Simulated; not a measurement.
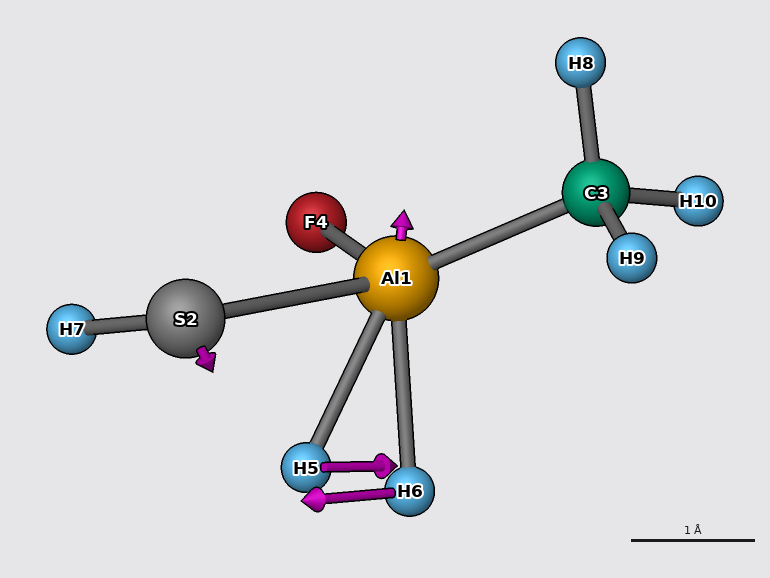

Arrows show the forces on the atoms, 0.8 Å of arrow for 1 eV/Å; forces under a tenth of the largest aren't drawn. Level of theory: PBE0-D4/def2-SVP.

On which atom is the force largest, and how large is it?

On H6: 1.26 eV/Å.

List the force components in the frame of the picture (x right, y up, z towards the viewer), in eV/Å.

| atom | Fx | Fy | Fz |
| --- | --- | --- | --- |
| Al1 | 0.04 | 0.32 | −0.04 |
| S2 | 0.13 | −0.25 | −0.11 |
| C3 | 0.01 | 0.00 | 0.00 |
| F4 | 0.00 | 0.00 | 0.00 |
| H5 | 0.77 | 0.02 | −0.68 |
| H6 | −0.94 | −0.08 | 0.84 |
| H7 | 0.00 | 0.00 | 0.00 |
| H8 | 0.00 | 0.00 | 0.00 |
| H9 | 0.00 | 0.00 | 0.00 |
| H10 | 0.00 | 0.00 | 0.00 |

A run of the PBE0-D4/def2-SVP calculation behind this (10 atoms in its input) needed 39 s on 4 threads of Arm Neoverse V2. The host was shared with other jobs. The program was a development build.
